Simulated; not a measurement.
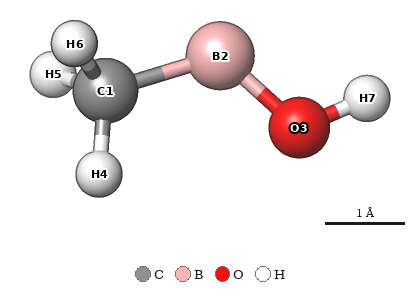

The input geometry (ball-and-stick view, seen at a tilt; atoms are numbered from 1 in the order of the input).

## Run report: CH4BO, geometry relaxation

The run: geometry relaxation of CH4BO, multiplicity 2. Method and program: wB97X-V/def2-SVP, UKS.

Figures and captions count atoms from 1; the log counts them from 0 in places.

Input
```yaml
basis:
  gaussian:
    orbitals: def2-SVP
crystal:
  periodic: [false, false, false]
  atoms:
    - symbol: C
      position_ang: [-0.618600, 0.710300, -0.324600]
    - symbol: B
      position_ang: [0.508800, -0.240100, 0.180200]
    - symbol: O
      position_ang: [0.240700, -1.558300, 0.355600]
    - symbol: H
      position_ang: [-1.568300, 0.201200, -0.499400]
    - symbol: H
      position_ang: [-0.308500, 1.205100, -1.251900]
    - symbol: H
      position_ang: [-0.780500, 1.520100, 0.395700]
    - symbol: H
      position_ang: [0.998200, -2.058400, 0.667700]
relax: {}
magnetization:
  spin_polarized: true
  initial_magnetization: 1
hamiltonian:
  xc: {name: wB97X-V}
```

Hardware: 1 thread of Arm Neoverse V1, 24 GiB of memory available, shared host.

Launch command:
```bash
dft run job.yaml --threads 1 --pin off --max-ram 3480MiB --events-out events.jsonl --progress --plain --runs-dir runs
```

What the program printed
```
The last accepted step is kept in runs//last_step.txt (removed where the run ends without a failure and the disk answers)
Functional definition: wB97X-V
  name "wB97X-V"
  parameter omega = 0.3/bohr
  parameter cx = 0.167
  parameter cx1 = 0.603
  parameter cx2 = 1.194
  parameter css0 = 0.556
  parameter css1 = -0.257
  parameter cos0 = 1.219
  parameter cos1 = -1.850
  parameter b = 6.0
  parameter c = 0.01
  exchange = spin_sum(e_x_unif_sr(omega)*poly(b97_u_x, 1 - cx, cx1, cx2)) + cx*exact_x_sr(omega) + exact_x_lr(omega)
  correlation = spin_sum(e_c_pw_same_spin*poly(b97_u_same, css0, css1))
      + integral(e_c_pw_opposite_spin*poly(b97_u_opposite, cos0, cos1)) + vv10(b, c)
688 factors; integrals over basis functions are off by at most 3.9e-4 eV
206 factors; integrals over basis functions are off by at most 5.3e-7 eV
mean field evaluation 1: about -3816.9250 eV, gradient 3.1e1 eV
mean field evaluation 2: about -3817.7162 eV, gradient 3.0e1 eV
mean field evaluation 4: about -3820.8498 eV, gradient 1.2e0 eV
mean field evaluation 8: about -3820.8861 eV, gradient 2.8e-2 eV
mean field evaluation 16: about -3820.8861 eV, gradient 1.4e-5 eV
mean field -3820.88608069 eV, -140.4149735757 hartree, gradient 1.4e-5 eV, S^2 0.751255; 0 other end points of the search recorded, 0 dependent functions left out
the calculation of the forces begins
reference -3820.88608003 eV, -140.4149735515 hartree; 12, 11 occupied and 50, 51 virtual orbitals, 688 factors
relax step   1: F+E_penalty+E_count = -3820.88608069 eV  Δ(F+E_penalty+E_count) = +0.000e0 eV  max|allowed force component| = 7.574e-1 eV/Å  Δτ_max = 0.0000 Å  (29 SCF iters, accepted)
these checks for a lower state are left out or cut short: starts, cluster_reference, orbital_swaps, neighbouring_geometries, increment
688 factors; integrals over basis functions are off by at most 4.1e-4 eV
206 factors; integrals over basis functions are off by at most 5.4e-7 eV
mean field -3820.91124516 eV, -140.4158983529 hartree, gradient 1.5e-5 eV, S^2 0.751253; 0 other end points of the search recorded, 0 dependent functions left out
the calculation of the forces begins
reference -3820.91124450 eV, -140.4158983288 hartree; 12, 11 occupied and 50, 51 virtual orbitals, 688 factors
relax step   2: F+E_penalty+E_count = -3820.91124516 eV  Δ(F+E_penalty+E_count) = -2.516e-2 eV  max|allowed force component| = 3.078e-1 eV/Å  Δτ_max = 0.0383 Å  (34 SCF iters, accepted)
these checks for a lower state are left out or cut short: starts, cluster_reference, orbital_swaps, neighbouring_geometries, increment
688 factors; integrals over basis functions are off by at most 4.0e-4 eV
206 factors; integrals over basis functions are off by at most 5.4e-7 eV
mean field -3820.91299875 eV, -140.4159627963 hartree, gradient 7.7e-6 eV, S^2 0.751255; 0 other end points of the search recorded, 0 dependent functions left out
the calculation of the forces begins
reference -3820.91299810 eV, -140.4159627722 hartree; 12, 11 occupied and 50, 51 virtual orbitals, 688 factors
relax step   3: F+E_penalty+E_count = -3820.91299875 eV  Δ(F+E_penalty+E_count) = -1.754e-3 eV  max|allowed force component| = 2.962e-2 eV/Å  Δτ_max = 0.0102 Å  (29 SCF iters, accepted)
these checks for a lower state are left out or cut short: starts, cluster_reference, orbital_swaps, neighbouring_geometries, increment
688 factors; integrals over basis functions are off by at most 4.0e-4 eV
206 factors; integrals over basis functions are off by at most 5.4e-7 eV
mean field evaluation 32: about -3820.9130 eV, gradient 8.3e-2 eV
mean field -3820.91304403 eV, -140.4159644604 hartree, gradient 7.1e-5 eV, S^2 0.751254; 0 other end points of the search recorded, 0 dependent functions left out
the calculation of the forces begins
reference -3820.91304338 eV, -140.4159644363 hartree; 12, 11 occupied and 50, 51 virtual orbitals, 688 factors
relax step   4: F+E_penalty+E_count = -3820.91304403 eV  Δ(F+E_penalty+E_count) = -4.528e-5 eV  max|allowed force component| = 6.840e-3 eV/Å  Δτ_max = 0.0033 Å  (25 SCF iters, accepted)
```

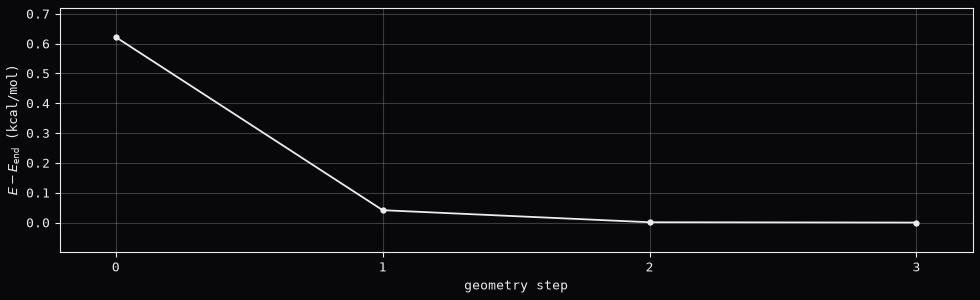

Progress of the relaxation, step by step (the first geometry is step 0 here and step 1 in the log).

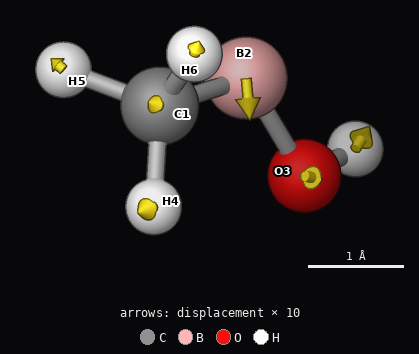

The starting structure with the displacements as yellow arrows, magnified 10 times (ball-and-stick view, seen at a tilt). The two geometries are laid on each other by the best rigid fit. Over 3 geometry steps the energy falls by 0.62 kcal/mol. Largest force component: 0.76 eV/Å at the start, 0.0068 eV/Å at the end. The largest move after the best rigid fit is that of B2, 0.046 Å. Largest moves by element: B 0.046 Å, H 0.037 Å, O 0.032 Å, C 0.021 Å. Among the contacts that change: C1–H4 1.092 → 1.105 Å, C1–B2 1.559 → 1.571 Å, B2–O3 1.357 → 1.346 Å, C1–H5 1.096 → 1.103 Å. Among the angles that change: C1–B2–O3 119.4° → 123.5°. (Atoms are counted from 1 in the order of the input.)

```
688 factors; integrals over basis functions are off by at most 4.0e-4 eV
206 factors; integrals over basis functions are off by at most 5.4e-7 eV
mean field -3820.91304403 eV, -140.4159644604 hartree, gradient 7.1e-5 eV, S^2 0.751254; 1 other end points of the search recorded, 0 dependent functions left out
the calculation of the forces begins
reference -3820.91304338 eV, -140.4159644363 hartree; 12, 11 occupied and 50, 51 virtual orbitals, 688 factors
Total energy: -3820.91304338 eV, -140.4159644363 hartree
Atom 0 at    -0.626876     0.728305    -0.330408 Å, force    -0.002584    -0.003200    -0.000747 eV/Å
Atom 1 at     0.474974    -0.270462     0.176023 Å, force    -0.003009     0.003924    -0.000734 eV/Å
Atom 2 at     0.256313    -1.585114     0.364624 Å, force     0.006840    -0.001244     0.002991 eV/Å
Atom 3 at    -1.590900     0.219162    -0.509197 Å, force     0.001542     0.003090    -0.000191 eV/Å
Atom 4 at    -0.298315     1.215865    -1.263725 Å, force     0.000363    -0.000554     0.000740 eV/Å
Atom 5 at    -0.776743     1.535118     0.406718 Å, force     0.000915    -0.001065    -0.000187 eV/Å
Atom 6 at     1.033347    -2.062974     0.679266 Å, force    -0.004067    -0.000950    -0.001871 eV/Å
Dipole moment:     0.092539    -0.138318     0.053163 e Å
```

Trajectory as extended XYZ (Å, eV, eV/Å), 4 frames, from step=1 to step=4
```
7
Properties=species:S:1:pos:R:3:forces:R:3 step=1 energy=-3820.88608
C    -0.6186    0.7103   -0.3246    0.2321   0.5234  -0.0340
B     0.5088   -0.2401    0.1802   -0.3550  -0.7574   0.0424
O     0.2407   -1.5583    0.3556    0.1698   0.4395  -0.0360
H    -1.5683    0.2012   -0.4994   -0.2977  -0.3128  -0.0252
H    -0.3085    1.2051   -1.2519    0.0794   0.1128  -0.2480
H    -0.7805    1.5201    0.3957   -0.0490   0.1988   0.1979
H     0.9982   -2.0584    0.6677    0.2204  -0.2044   0.1028
7
Properties=species:S:1:pos:R:3:forces:R:3 step=2 energy=-3820.91124
C    -0.6241    0.7272   -0.3294    0.0552   0.1115  -0.0062
B     0.4797   -0.2647    0.1763   -0.0224  -0.3078   0.0530
O     0.2531   -1.5850    0.3638    0.0508   0.2673  -0.0360
H    -1.5805    0.2120   -0.5049   -0.1263  -0.0579  -0.0251
H    -0.3038    1.2195   -1.2618    0.0275  -0.0134  -0.0461
H    -0.7801    1.5373    0.4011   -0.0015   0.0059   0.0552
H     1.0275   -2.0665    0.6782    0.0166  -0.0056   0.0052
7
Properties=species:S:1:pos:R:3:forces:R:3 step=3 energy=-3820.91300
C    -0.6262    0.7285   -0.3302   -0.0123   0.0124  -0.0054
B     0.4755   -0.2697    0.1763    0.0023  -0.0296   0.0056
O     0.2552   -1.5848    0.3649    0.0222   0.0217   0.0016
H    -1.5890    0.2166   -0.5083    0.0002   0.0112  -0.0021
H    -0.2988    1.2167   -1.2639   -0.0008  -0.0095   0.0055
H    -0.7773    1.5360    0.4061    0.0009  -0.0105  -0.0015
H     1.0324   -2.0635    0.6784   -0.0125   0.0043  -0.0037
7
Properties=species:S:1:pos:R:3:forces:R:3 step=4 energy=-3820.91304
C    -0.6269    0.7283   -0.3304   -0.0026  -0.0032  -0.0007
B     0.4750   -0.2705    0.1760   -0.0030   0.0039  -0.0007
O     0.2563   -1.5851    0.3646    0.0068  -0.0012   0.0030
H    -1.5909    0.2192   -0.5092    0.0015   0.0031  -0.0002
H    -0.2983    1.2159   -1.2637    0.0004  -0.0006   0.0007
H    -0.7767    1.5351    0.4067    0.0009  -0.0011  -0.0002
H     1.0333   -2.0630    0.6793   -0.0041  -0.0009  -0.0019
```

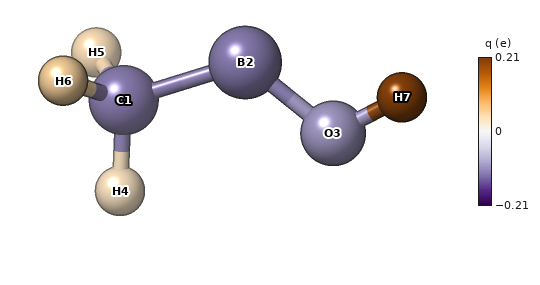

Mulliken charges, as the colour of each atom (ball-and-stick view, seen at a tilt; atoms are numbered from 1 in the order of the input). By element: C −0.13, B −0.12, O −0.10 and H +0.04 to +0.20 e.

Results in brief

| quantity | value |
| --- | --- |
| outcome | converged |
| total energy | −140.415964 hartree |
| basis functions | 62 |
| largest force | 0.008 eV/Å |
| ⟨S²⟩ | 0.751 |
| SCF solution under orbital rotations | stable |
| dipole moment | 0.84 D |
| wall time | 38 s |
| peak memory | 0.21 GiB |
